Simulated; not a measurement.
# Band edges and screening of M₂COS MXenes

How do lattice constant, gap, band edges against the vacuum and out-of-plane screening change with the metal?

How it was computed: unnamed code, plane waves with PAW datasets (the program's set soft_2), PBE with D3(BJ) or D4 dispersion as listed, spin-polarised where a moment is listed. Cell and atoms are relaxed, then single points with 18 Å of vacuum and a dipole correction give the bands along the symmetry path and the vacuum levels; the slope of the dipole p over the fields up to 0.1 V/Å along the normal (atoms held, so electronic screening alone; stronger fields, where run, are left out of the fit) is quoted as p/(ε₀AE), the thickness of a perfect conductor with the same dipole.

What came out:

```tsv
layer	upper / lower face	dispersion	moment (μB a cell)	a (Å)	gap (eV)	ionisation energy (eV)	affinity (eV)	work function (eV)	vacuum step (eV)	outer atoms apart (Å)	equivalent conductor (Å)
Mo2COS MXene	O / S	D3	-	3.14	none	-	-	6.21	+0.96	4.96	6.48
W2COS MXene	O / S	D3	-	3.16	none	-	-	5.76	+0.84	4.95	6.44
Hf2COS MXene	O / S	D3	-	3.33	none	-	-	4.64	−1.34	5.20	6.60
Zr2COS MXene	O / S	D3	-	3.36	none	-	-	4.68	−1.43	5.22	6.65
```

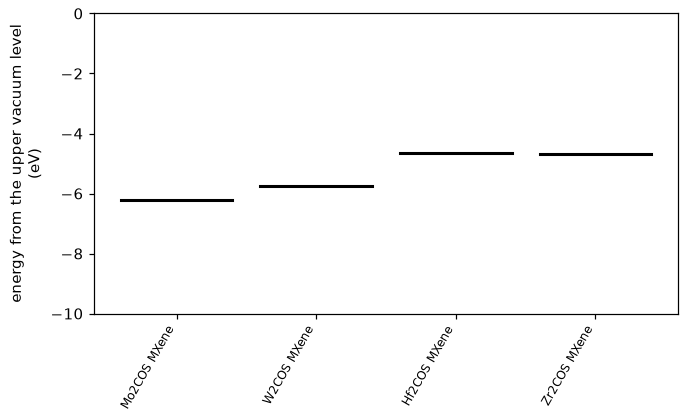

Fermi levels of gapless layers (black) against the vacuum level above the layer.

What this shows: The rows are sorted by lattice constant, from 3.14 Å (Mo2COS MXene) to 3.36 Å (Zr2COS MXene). Not one of the 4 layers has a gap over 0.05 eV. The equivalent conductor thickness less the distance between the outer atoms runs from +1.4 to +1.5 Å. The work functions of the gapless layers run from 4.64 eV (Hf2COS MXene) to 6.21 eV (Mo2COS MXene). Layers without a mirror or inversion between their faces carry a dipole and a step between the vacuum levels, largest in Zr2COS MXene, 1.43 eV.

**Limits.** The layers are built from prototypes, and no phonons were run to test their stability; OH-capped layers and open-shell layers run without spin are not listed. Spin-orbit coupling is left out. In the rows with elements from Sb on, spin-orbit coupling can change gaps by tenths of an eV. The terminations sit over the metal atoms of the far layer; the site over carbon or nitrogen, which some of these compounds prefer, was not run. Edges and work functions are for the upper face; the vacuum step is the upper vacuum level less the lower. The table is a selection: not every member that was run is listed.

Measured cost of this study's runs, whether or not they are used above (5 atoms, cutoff 420 eV), on shared hosts:

| run | level | formula | k-mesh | hardware | runs | wall time |
| --- | --- | --- | --- | --- | --- | --- |
| cell relaxation | PBE-D3(BJ) | Mo2CSO | 12×12×1 | 2 threads of AMD EPYC 9R45 (Zen 5) | 1 | 35 s |
| SCF, bands and DOS | PBE-D3(BJ) | Mo2CSO | 18×18×1 | 2 threads of AMD EPYC 9R45 (Zen 5) | 1 | 6.1 s |
| SCF and bands | PBE-D3(BJ) | Mo2CSO | 18×18×1 | 2 threads of AMD EPYC 9R45 (Zen 5) | 2 | 6.6 to 6.8 s each |
| cell relaxation | PBE-D3(BJ) | W2CSO | 12×12×1 | 2 threads of Intel Xeon Platinum 8375C at 2.90GHz (Ice Lake) | 1 | 2.1 min |
| SCF, bands and DOS | PBE-D3(BJ) | W2CSO | 18×18×1 | 2 threads of Intel Xeon Platinum 8375C at 2.90GHz (Ice Lake) | 1 | 18 s |
| SCF and bands | PBE-D3(BJ) | W2CSO | 18×18×1 | 2 threads of Intel Xeon Platinum 8375C at 2.90GHz (Ice Lake) | 2 | 20 to 21 s each |
| cell relaxation | PBE-D3(BJ) | Hf2CSO | 12×12×1 | 2 threads of Arm Neoverse V2 | 1 | 2.5 min |
| SCF, bands and DOS | PBE-D3(BJ) | Hf2CSO | 18×18×1 | 2 threads of Arm Neoverse V2 | 1 | 26 s |
| SCF and bands | PBE-D3(BJ) | Hf2CSO | 18×18×1 | 2 threads of Arm Neoverse V2 | 2 | 29 s each |
| cell relaxation | PBE-D3(BJ) | Zr2CSO | 12×12×1 | 4 threads of Arm Neoverse V2 | 1 | 44 s |
| SCF, bands and DOS | PBE-D3(BJ) | Zr2CSO | 18×18×1 | 4 threads of Arm Neoverse V2 | 2 | 18 to 19 s each |
| SCF and bands | PBE-D3(BJ) | Zr2CSO | 18×18×1 | 4 threads of Arm Neoverse V2 | 3 | 9.6 to 10 s each |
| SCF and bands | PBE, spin-orbit | Zr2CSO | 12×12×1 | 4 threads of Arm Neoverse V2 | 2 | 32 to 38 s each |

[Logs are printed without paths, hosts, clocks, repeated set-up lines and the standing remarks that a program may print on its own settings, such as how far it seeks lower states.]
